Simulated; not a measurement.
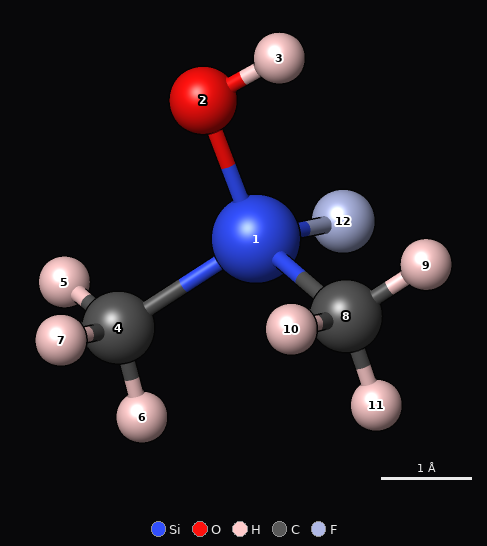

**Figure 1.** The structure as given in the input (ball-and-stick view, seen at a tilt; atoms are numbered from 1 in the order of the input). Bond lengths as drawn: C–H 1.10 to 1.11 Å, C–Si 1.89 to 1.90 Å, F–Si 1.66 Å, H–O 1.04 Å and O–Si 1.73 Å.

Molecular dynamics of C$_{2}$H$_{7}$FOSi (part 1 of 3)

C$_{2}$H$_{7}$FOSi, computed with RKS revPBE-D4/STO-3G.

It belongs to a series of runs on one base structure; here: dynamics from the start. Figures and captions count atoms from 1; the log counts them from 0 in places.

### The input
```yaml
crystal:
  periodic: [false, false, false]
  atoms:
    - { symbol: Si, position_ang: [-0.013702, -0.050696, -0.092418] }
    - { symbol: O, position_ang: [-0.036648, -0.353729, 1.611838] }
    - { symbol: H, position_ang: [-1.041245, -0.262811, 1.852101] }
    - { symbol: C, position_ang: [1.813819, 0.01895, -0.556061] }
    - { symbol: H, position_ang: [2.342139, -0.906834, -0.265308] }
    - { symbol: H, position_ang: [1.949039, 0.157642, -1.643971] }
    - { symbol: H, position_ang: [2.312266, 0.86319, -0.046426] }
    - { symbol: C, position_ang: [-0.902915, 1.559959, -0.560143] }
    - { symbol: H, position_ang: [-1.971405, 1.543758, -0.278121] }
    - { symbol: H, position_ang: [-0.435593, 2.424947, -0.055894] }
    - { symbol: H, position_ang: [-0.848633, 1.740014, -1.649124] }
    - { symbol: F, position_ang: [-0.770721, -1.301892, -0.870973] }
basis:
  gaussian: { orbitals: STO-3G }
hamiltonian:
  xc: revpbe
  dispersion: d4
md:
  timestep: 0.25
  n_steps: 500
  ensemble: nve
  temperature: 1500.0
  initial_velocities: maxwell_boltzmann
  seed: 396184
  masses: [{ species: H, mass: 2.014 }]
```

Machine: 1 thread of Intel Xeon (Sapphire Rapids), 32 GiB of memory available, shared host.

Run as:
```bash
dft run input.yaml --threads 1 --pin off --max-ram 2048MiB --backend cpu --events-out ev --progress --plain --runs-dir out
```

### What the program printed
```
Engine: dft, x86_64-unknown-linux-gnu
Functional definition: revPBE
  parameter kappa = 1.245
  parameter beta = 0.06672455060314922
  exchange = pbe_x(kappa = kappa, mu = beta*pi^2/3)
  correlation = pbe_c(beta = beta)
515 factors; integrals over basis functions are off by at most 1.5e-5 eV
mean field evaluation 1: about -14640.3991 eV, gradient 2.8e1 eV
mean field evaluation 2: about -14637.2059 eV, gradient 4.4e1 eV
mean field evaluation 4: about -14643.0639 eV, gradient 2.1e0 eV
mean field evaluation 8: about -14642.9734 eV, gradient 3.8e-2 eV
mean field -14642.97335906 eV, -538.1193455815 hartree, gradient 4.6e-5 eV, S^2 0.000000; 0 other end points of the search recorded, 0 dependent functions left out
the calculation of the forces begins
reference -14642.97338880 eV, -538.1193466745 hartree; 25, 25 occupied and 11, 11 virtual orbitals, 515 factors
md step     0: t =     0.00 fs  T =  1500.0 K  F+E_penalty+E_count = -14643.67545833 eV  E_kin = 1.938900 eV  conserved = -14641.73655835 eV  (22 SCF iters)
these checks for a lower state are left out or cut short: starts, cluster_reference, orbital_swaps, neighbouring_geometries, increment
515 factors; integrals over basis functions are off by at most 1.5e-5 eV
mean field evaluation 16: about -14643.0749 eV, gradient 1.5e-3 eV
mean field -14642.96942584 eV, -538.1192010385 hartree, gradient 1.5e-5 eV, S^2 0.000000; 0 other end points of the search recorded, 0 dependent functions left out
the calculation of the forces begins
reference -14642.96945558 eV, -538.1192021315 hartree; 25, 25 occupied and 11, 11 virtual orbitals, 515 factors
md step     1: t =     0.25 fs  T =  1497.5 K  F+E_penalty+E_count = -14643.67217037 eV  E_kin = 1.935606 eV  conserved = -14641.73656435 eV  (26 SCF iters)
[... from here on the SCF iterations and repeated set-up lines of each step are left out, up to the last step ...]
md step     2: t =     0.50 fs  T =  1489.9 K  F+E_penalty+E_count = -14643.66238427 eV  E_kin = 1.925827 eV  conserved = -14641.73655688 eV  (26 SCF iters)
md step     3: t =     0.75 fs  T =  1477.4 K  F+E_penalty+E_count = -14643.64627219 eV  E_kin = 1.909737 eV  conserved = -14641.73653474 eV  (26 SCF iters)
md step     4: t =     1.00 fs  T =  1460.4 K  F+E_penalty+E_count = -14643.62423526 eV  E_kin = 1.887737 eV  conserved = -14641.73649811 eV  (26 SCF iters)
md step     5: t =     1.25 fs  T =  1439.3 K  F+E_penalty+E_count = -14643.59689878 eV  E_kin = 1.860450 eV  conserved = -14641.73644863 eV  (26 SCF iters)
md step     6: t =     1.50 fs  T =  1414.7 K  F+E_penalty+E_count = -14643.56508878 eV  E_kin = 1.828700 eV  conserved = -14641.73638858 eV  (26 SCF iters)
md step     7: t =     1.75 fs  T =  1387.5 K  F+E_penalty+E_count = -14643.52979173 eV  E_kin = 1.793470 eV  conserved = -14641.73632192 eV  (26 SCF iters)
md step     8: t =     2.00 fs  T =  1358.4 K  F+E_penalty+E_count = -14643.49209443 eV  E_kin = 1.755842 eV  conserved = -14641.73625291 eV  (26 SCF iters)
md step     9: t =     2.25 fs  T =  1328.3 K  F+E_penalty+E_count = -14643.45311267 eV  E_kin = 1.716926 eV  conserved = -14641.73618714 eV  (26 SCF iters)
md step    10: t =     2.50 fs  T =  1298.0 K  F+E_penalty+E_count = -14643.41390991 eV  E_kin = 1.677780 eV  conserved = -14641.73612956 eV  (26 SCF iters)
md step    11: t =     2.75 fs  T =  1268.2 K  F+E_penalty+E_count = -14643.37541912 eV  E_kin = 1.639335 eV  conserved = -14641.73608447 eV  (26 SCF iters)
md step    12: t =     3.00 fs  T =  1239.6 K  F+E_penalty+E_count = -14643.33837488 eV  E_kin = 1.602320 eV  conserved = -14641.73605513 eV  (26 SCF iters)
md step    13: t =     3.25 fs  T =  1212.5 K  F+E_penalty+E_count = -14643.30326414 eV  E_kin = 1.567221 eV  conserved = -14641.73604292 eV  (26 SCF iters)
md step    14: t =     3.50 fs  T =  1187.0 K  F+E_penalty+E_count = -14643.27030320 eV  E_kin = 1.534256 eV  conserved = -14641.73604742 eV  (26 SCF iters)
md step    15: t =     3.75 fs  T =  1163.1 K  F+E_penalty+E_count = -14643.23944287 eV  E_kin = 1.503376 eV  conserved = -14641.73606667 eV  (26 SCF iters)
md step    16: t =     4.00 fs  T =  1140.6 K  F+E_penalty+E_count = -14643.21039992 eV  E_kin = 1.474303 eV  conserved = -14641.73609702 eV  (26 SCF iters)
md step    17: t =     4.25 fs  T =  1119.1 K  F+E_penalty+E_count = -14643.18271136 eV  E_kin = 1.446577 eV  conserved = -14641.73613432 eV  (24 SCF iters)
md step    18: t =     4.50 fs  T =  1098.3 K  F+E_penalty+E_count = -14643.15580114 eV  E_kin = 1.419627 eV  conserved = -14641.73617371 eV  (26 SCF iters)
md step    19: t =     4.75 fs  T =  1077.6 K  F+E_penalty+E_count = -14643.12905326 eV  E_kin = 1.392842 eV  conserved = -14641.73621089 eV  (26 SCF iters)
md step    20: t =     5.00 fs  T =  1056.5 K  F+E_penalty+E_count = -14643.10188004 eV  E_kin = 1.365638 eV  conserved = -14641.73624210 eV  (26 SCF iters)
md step    21: t =     5.25 fs  T =  1034.7 K  F+E_penalty+E_count = -14643.07378066 eV  E_kin = 1.337516 eV  conserved = -14641.73626470 eV  (25 SCF iters)
md step    22: t =     5.50 fs  T =  1012.0 K  F+E_penalty+E_count = -14643.04438429 eV  E_kin = 1.308107 eV  conserved = -14641.73627702 eV  (26 SCF iters)
md step    23: t =     5.75 fs  T =   988.1 K  F+E_penalty+E_count = -14643.01347710 eV  E_kin = 1.277199 eV  conserved = -14641.73627852 eV  (26 SCF iters)
md step    24: t =     6.00 fs  T =   963.0 K  F+E_penalty+E_count = -14642.98101276 eV  E_kin = 1.244743 eV  conserved = -14641.73626954 eV  (26 SCF iters)
md step    25: t =     6.25 fs  T =   936.8 K  F+E_penalty+E_count = -14642.94710905 eV  E_kin = 1.210858 eV  conserved = -14641.73625121 eV  (26 SCF iters)
md step    26: t =     6.50 fs  T =   909.6 K  F+E_penalty+E_count = -14642.91203310 eV  E_kin = 1.175808 eV  conserved = -14641.73622475 eV  (26 SCF iters)
md step    27: t =     6.75 fs  T =   881.9 K  F+E_penalty+E_count = -14642.87618007 eV  E_kin = 1.139988 eV  conserved = -14641.73619223 eV  (20 SCF iters)
md step    28: t =     7.00 fs  T =   854.0 K  F+E_penalty+E_count = -14642.84004575 eV  E_kin = 1.103890 eV  conserved = -14641.73615533 eV  (20 SCF iters)
md step    29: t =     7.25 fs  T =   826.3 K  F+E_penalty+E_count = -14642.80419883 eV  E_kin = 1.068083 eV  conserved = -14641.73611591 eV  (20 SCF iters)
md step    30: t =     7.50 fs  T =   799.3 K  F+E_penalty+E_count = -14642.76925234 eV  E_kin = 1.033177 eV  conserved = -14641.73607546 eV  (20 SCF iters)
md step    31: t =     7.75 fs  T =   773.5 K  F+E_penalty+E_count = -14642.73583790 eV  E_kin = 0.999802 eV  conserved = -14641.73603576 eV  (20 SCF iters)
md step    32: t =     8.00 fs  T =   749.3 K  F+E_penalty+E_count = -14642.70458084 eV  E_kin = 0.968583 eV  conserved = -14641.73599801 eV  (20 SCF iters)
md step    33: t =     8.25 fs  T =   727.3 K  F+E_penalty+E_count = -14642.67607943 eV  E_kin = 0.940116 eV  conserved = -14641.73596322 eV  (20 SCF iters)
md step    34: t =     8.50 fs  T =   707.8 K  F+E_penalty+E_count = -14642.65088666 eV  E_kin = 0.914954 eV  conserved = -14641.73593242 eV  (20 SCF iters)
md step    35: t =     8.75 fs  T =   691.3 K  F+E_penalty+E_count = -14642.62949439 eV  E_kin = 0.893588 eV  conserved = -14641.73590636 eV  (20 SCF iters)
md step    36: t =     9.00 fs  T =   678.0 K  F+E_penalty+E_count = -14642.61232008 eV  E_kin = 0.876435 eV  conserved = -14641.73588548 eV  (20 SCF iters)
md step    37: t =     9.25 fs  T =   668.3 K  F+E_penalty+E_count = -14642.59969678 eV  E_kin = 0.863826 eV  conserved = -14641.73587064 eV  (20 SCF iters)
md step    38: t =     9.50 fs  T =   662.2 K  F+E_penalty+E_count = -14642.59186315 eV  E_kin = 0.856001 eV  conserved = -14641.73586207 eV  (20 SCF iters)
md step    39: t =     9.75 fs  T =   660.0 K  F+E_penalty+E_count = -14642.58895741 eV  E_kin = 0.853097 eV  conserved = -14641.73586006 eV  (24 SCF iters)
md step    40: t =    10.00 fs  T =   661.6 K  F+E_penalty+E_count = -14642.59101216 eV  E_kin = 0.855147 eV  conserved = -14641.73586477 eV  (20 SCF iters)
md step    41: t =    10.25 fs  T =   666.9 K  F+E_penalty+E_count = -14642.59795114 eV  E_kin = 0.862075 eV  conserved = -14641.73587604 eV  (20 SCF iters)
md step    42: t =    10.50 fs  T =   675.9 K  F+E_penalty+E_count = -14642.60958913 eV  E_kin = 0.873695 eV  conserved = -14641.73589425 eV  (20 SCF iters)
md step    43: t =    10.75 fs  T =   688.3 K  F+E_penalty+E_count = -14642.62563190 eV  E_kin = 0.889713 eV  conserved = -14641.73591895 eV  (20 SCF iters)
md step    44: t =    11.00 fs  T =   703.8 K  F+E_penalty+E_count = -14642.64568071 eV  E_kin = 0.909731 eV  conserved = -14641.73594974 eV  (20 SCF iters)
md step    45: t =    11.25 fs  T =   722.0 K  F+E_penalty+E_count = -14642.66923869 eV  E_kin = 0.933253 eV  conserved = -14641.73598607 eV  (20 SCF iters)
md step    46: t =    11.50 fs  T =   742.5 K  F+E_penalty+E_count = -14642.69572011 eV  E_kin = 0.959693 eV  conserved = -14641.73602719 eV  (20 SCF iters)
md step    47: t =    11.75 fs  T =   764.7 K  F+E_penalty+E_count = -14642.72446322 eV  E_kin = 0.988391 eV  conserved = -14641.73607223 eV  (20 SCF iters)
md step    48: t =    12.00 fs  T =   788.0 K  F+E_penalty+E_count = -14642.75474584 eV  E_kin = 1.018626 eV  conserved = -14641.73611984 eV  (20 SCF iters)
md step    49: t =    12.25 fs  T =   812.0 K  F+E_penalty+E_count = -14642.78580548 eV  E_kin = 1.049637 eV  conserved = -14641.73616870 eV  (20 SCF iters)
md step    50: t =    12.50 fs  T =   836.0 K  F+E_penalty+E_count = -14642.81686200 eV  E_kin = 1.080645 eV  conserved = -14641.73621724 eV  (20 SCF iters)
md step    51: t =    12.75 fs  T =   859.4 K  F+E_penalty+E_count = -14642.84714363 eV  E_kin = 1.110880 eV  conserved = -14641.73626341 eV  (20 SCF iters)
md step    52: t =    13.00 fs  T =   881.6 K  F+E_penalty+E_count = -14642.87591647 eV  E_kin = 1.139611 eV  conserved = -14641.73630538 eV  (20 SCF iters)
md step    53: t =    13.25 fs  T =   902.2 K  F+E_penalty+E_count = -14642.90251500 eV  E_kin = 1.166174 eV  conserved = -14641.73634115 eV  (20 SCF iters)
md step    54: t =    13.50 fs  T =   920.6 K  F+E_penalty+E_count = -14642.92637377 eV  E_kin = 1.190005 eV  conserved = -14641.73636898 eV  (20 SCF iters)
md step    55: t =    13.75 fs  T =   936.6 K  F+E_penalty+E_count = -14642.94705677 eV  E_kin = 1.210670 eV  conserved = -14641.73638666 eV  (20 SCF iters)
md step    56: t =    14.00 fs  T =   949.9 K  F+E_penalty+E_count = -14642.96428556 eV  E_kin = 1.227893 eV  conserved = -14641.73639305 eV  (20 SCF iters)
md step    57: t =    14.25 fs  T =   960.5 K  F+E_penalty+E_count = -14642.97795837 eV  E_kin = 1.241571 eV  conserved = -14641.73638696 eV  (26 SCF iters)
md step    58: t =    14.50 fs  T =   968.4 K  F+E_penalty+E_count = -14642.98816314 eV  E_kin = 1.251794 eV  conserved = -14641.73636917 eV  (26 SCF iters)
md step    59: t =    14.75 fs  T =   973.9 K  F+E_penalty+E_count = -14642.99517428 eV  E_kin = 1.258834 eV  conserved = -14641.73634019 eV  (26 SCF iters)
md step    60: t =    15.00 fs  T =   977.2 K  F+E_penalty+E_count = -14642.99943902 eV  E_kin = 1.263137 eV  conserved = -14641.73630198 eV  (26 SCF iters)
md step    61: t =    15.25 fs  T =   978.9 K  F+E_penalty+E_count = -14643.00154619 eV  E_kin = 1.265289 eV  conserved = -14641.73625741 eV  (26 SCF iters)
md step    62: t =    15.50 fs  T =   979.4 K  F+E_penalty+E_count = -14643.00218073 eV  E_kin = 1.265970 eV  conserved = -14641.73621026 eV  (24 SCF iters)
md step    63: t =    15.75 fs  T =   979.3 K  F+E_penalty+E_count = -14643.00206585 eV  E_kin = 1.265901 eV  conserved = -14641.73616478 eV  (26 SCF iters)
md step    64: t =    16.00 fs  T =   979.2 K  F+E_penalty+E_count = -14643.00189770 eV  E_kin = 1.265773 eV  conserved = -14641.73612472 eV  (26 SCF iters)
md step    65: t =    16.25 fs  T =   979.6 K  F+E_penalty+E_count = -14643.00228213 eV  E_kin = 1.266187 eV  conserved = -14641.73609477 eV  (26 SCF iters)
md step    66: t =    16.50 fs  T =   980.7 K  F+E_penalty+E_count = -14643.00367417 eV  E_kin = 1.267597 eV  conserved = -14641.73607730 eV  (26 SCF iters)
md step    67: t =    16.75 fs  T =   982.7 K  F+E_penalty+E_count = -14643.00633687 eV  E_kin = 1.270263 eV  conserved = -14641.73607380 eV  (26 SCF iters)
md step    68: t =    17.00 fs  T =   985.8 K  F+E_penalty+E_count = -14643.01031847 eV  E_kin = 1.274234 eV  conserved = -14641.73608420 eV  (26 SCF iters)
md step    69: t =    17.25 fs  T =   989.7 K  F+E_penalty+E_count = -14643.01545359 eV  E_kin = 1.279347 eV  conserved = -14641.73610690 eV  (26 SCF iters)
md step    70: t =    17.50 fs  T =   994.3 K  F+E_penalty+E_count = -14643.02138744 eV  E_kin = 1.285248 eV  conserved = -14641.73613906 eV  (26 SCF iters)
md step    71: t =    17.75 fs  T =   999.1 K  F+E_penalty+E_count = -14643.02761927 eV  E_kin = 1.291442 eV  conserved = -14641.73617696 eV  (26 SCF iters)
md step    72: t =    18.00 fs  T =  1003.7 K  F+E_penalty+E_count = -14643.03355895 eV  E_kin = 1.297342 eV  conserved = -14641.73621670 eV  (26 SCF iters)
md step    73: t =    18.25 fs  T =  1007.5 K  F+E_penalty+E_count = -14643.03858813 eV  E_kin = 1.302334 eV  conserved = -14641.73625410 eV  (26 SCF iters)
md step    74: t =    18.50 fs  T =  1010.2 K  F+E_penalty+E_count = -14643.04212092 eV  E_kin = 1.305835 eV  conserved = -14641.73628607 eV  (26 SCF iters)
md step    75: t =    18.75 fs  T =  1011.4 K  F+E_penalty+E_count = -14643.04365401 eV  E_kin = 1.307344 eV  conserved = -14641.73630986 eV  (26 SCF iters)
md step    76: t =    19.00 fs  T =  1010.7 K  F+E_penalty+E_count = -14643.04280665 eV  E_kin = 1.306482 eV  conserved = -14641.73632447 eV  (26 SCF iters)
md step    77: t =    19.25 fs  T =  1008.1 K  F+E_penalty+E_count = -14643.03934300 eV  E_kin = 1.303014 eV  conserved = -14641.73632907 eV  (26 SCF iters)
md step    78: t =    19.50 fs  T =  1003.3 K  F+E_penalty+E_count = -14643.03318276 eV  E_kin = 1.296859 eV  conserved = -14641.73632400 eV  (26 SCF iters)
md step    79: t =    19.75 fs  T =   996.5 K  F+E_penalty+E_count = -14643.02439716 eV  E_kin = 1.288087 eV  conserved = -14641.73631009 eV  (26 SCF iters)
md step    80: t =    20.00 fs  T =   987.9 K  F+E_penalty+E_count = -14643.01319552 eV  E_kin = 1.276907 eV  conserved = -14641.73628888 eV  (26 SCF iters)
md step    81: t =    20.25 fs  T =   977.6 K  F+E_penalty+E_count = -14642.99990363 eV  E_kin = 1.263642 eV  conserved = -14641.73626204 eV  (23 SCF iters)
md step    82: t =    20.50 fs  T =   966.0 K  F+E_penalty+E_count = -14642.98493843 eV  E_kin = 1.248707 eV  conserved = -14641.73623156 eV  (20 SCF iters)
md step    83: t =    20.75 fs  T =   953.6 K  F+E_penalty+E_count = -14642.96877935 eV  E_kin = 1.232581 eV  conserved = -14641.73619875 eV  (20 SCF iters)
md step    84: t =    21.00 fs  T =   940.6 K  F+E_penalty+E_count = -14642.95194187 eV  E_kin = 1.215777 eV  conserved = -14641.73616530 eV  (20 SCF iters)
md step    85: t =    21.25 fs  T =   927.4 K  F+E_penalty+E_count = -14642.93495116 eV  E_kin = 1.198818 eV  conserved = -14641.73613303 eV  (20 SCF iters)
md step    86: t =    21.50 fs  T =   914.6 K  F+E_penalty+E_count = -14642.91831781 eV  E_kin = 1.182215 eV  conserved = -14641.73610306 eV  (20 SCF iters)
md step    87: t =    21.75 fs  T =   902.4 K  F+E_penalty+E_count = -14642.90251831 eV  E_kin = 1.166442 eV  conserved = -14641.73607662 eV  (20 SCF iters)
md step    88: t =    22.00 fs  T =   891.2 K  F+E_penalty+E_count = -14642.88797737 eV  E_kin = 1.151923 eV  conserved = -14641.73605412 eV  (20 SCF iters)
md step    89: t =    22.25 fs  T =   881.2 K  F+E_penalty+E_count = -14642.87505574 eV  E_kin = 1.139019 eV  conserved = -14641.73603630 eV  (20 SCF iters)
md step    90: t =    22.50 fs  T =   872.7 K  F+E_penalty+E_count = -14642.86404005 eV  E_kin = 1.128017 eV  conserved = -14641.73602355 eV  (20 SCF iters)
md step    91: t =    22.75 fs  T =   865.8 K  F+E_penalty+E_count = -14642.85513679 eV  E_kin = 1.119121 eV  conserved = -14641.73601615 eV  (20 SCF iters)
md step    92: t =    23.00 fs  T =   860.6 K  F+E_penalty+E_count = -14642.84846884 eV  E_kin = 1.112455 eV  conserved = -14641.73601385 eV  (20 SCF iters)
md step    93: t =    23.25 fs  T =   857.2 K  F+E_penalty+E_count = -14642.84407611 eV  E_kin = 1.108059 eV  conserved = -14641.73601669 eV  (20 SCF iters)
md step    94: t =    23.50 fs  T =   855.6 K  F+E_penalty+E_count = -14642.84191691 eV  E_kin = 1.105893 eV  conserved = -14641.73602425 eV  (20 SCF iters)
md step    95: t =    23.75 fs  T =   855.5 K  F+E_penalty+E_count = -14642.84187256 eV  E_kin = 1.105836 eV  conserved = -14641.73603607 eV  (20 SCF iters)
md step    96: t =    24.00 fs  T =   857.0 K  F+E_penalty+E_count = -14642.84375347 eV  E_kin = 1.107701 eV  conserved = -14641.73605213 eV  (20 SCF iters)
md step    97: t =    24.25 fs  T =   859.7 K  F+E_penalty+E_count = -14642.84730478 eV  E_kin = 1.111233 eV  conserved = -14641.73607176 eV  (20 SCF iters)
md step    98: t =    24.50 fs  T =   863.5 K  F+E_penalty+E_count = -14642.85221473 eV  E_kin = 1.116120 eV  conserved = -14641.73609450 eV  (20 SCF iters)
md step    99: t =    24.75 fs  T =   868.0 K  F+E_penalty+E_count = -14642.85812226 eV  E_kin = 1.122003 eV  conserved = -14641.73611972 eV  (20 SCF iters)
md step   100: t =    25.00 fs  T =   873.0 K  F+E_penalty+E_count = -14642.86462593 eV  E_kin = 1.128479 eV  conserved = -14641.73614706 eV  (20 SCF iters)
md step   101: t =    25.25 fs  T =   878.2 K  F+E_penalty+E_count = -14642.87129225 eV  E_kin = 1.135116 eV  conserved = -14641.73617581 eV  (20 SCF iters)
md step   102: t =    25.50 fs  T =   883.1 K  F+E_penalty+E_count = -14642.87766596 eV  E_kin = 1.141460 eV  conserved = -14641.73620557 eV  (20 SCF iters)
md step   103: t =    25.75 fs  T =   887.4 K  F+E_penalty+E_count = -14642.88327984 eV  E_kin = 1.147045 eV  conserved = -14641.73623529 eV  (20 SCF iters)
md step   104: t =    26.00 fs  T =   890.8 K  F+E_penalty+E_count = -14642.88766784 eV  E_kin = 1.151403 eV  conserved = -14641.73626438 eV  (24 SCF iters)
md step   105: t =    26.25 fs  T =   892.8 K  F+E_penalty+E_count = -14642.89037793 eV  E_kin = 1.154086 eV  conserved = -14641.73629167 eV  (20 SCF iters)
md step   106: t =    26.50 fs  T =   893.3 K  F+E_penalty+E_count = -14642.89098885 eV  E_kin = 1.154673 eV  conserved = -14641.73631629 eV  (20 SCF iters)
md step   107: t =    26.75 fs  T =   891.8 K  F+E_penalty+E_count = -14642.88912700 eV  E_kin = 1.152790 eV  conserved = -14641.73633670 eV  (20 SCF iters)
md step   108: t =    27.00 fs  T =   888.2 K  F+E_penalty+E_count = -14642.88448704 eV  E_kin = 1.148135 eV  conserved = -14641.73635159 eV  (20 SCF iters)
md step   109: t =    27.25 fs  T =   882.3 K  F+E_penalty+E_count = -14642.87685239 eV  E_kin = 1.140493 eV  conserved = -14641.73635968 eV  (20 SCF iters)
```

Time and hardware: the revPBE-D4/STO-3G dynamics run behind this (12 atoms in its input) took 15 min of wall time on one thread of Intel Xeon Platinum 8488C (Sapphire Rapids). The machine was shared, and the program was a development build.
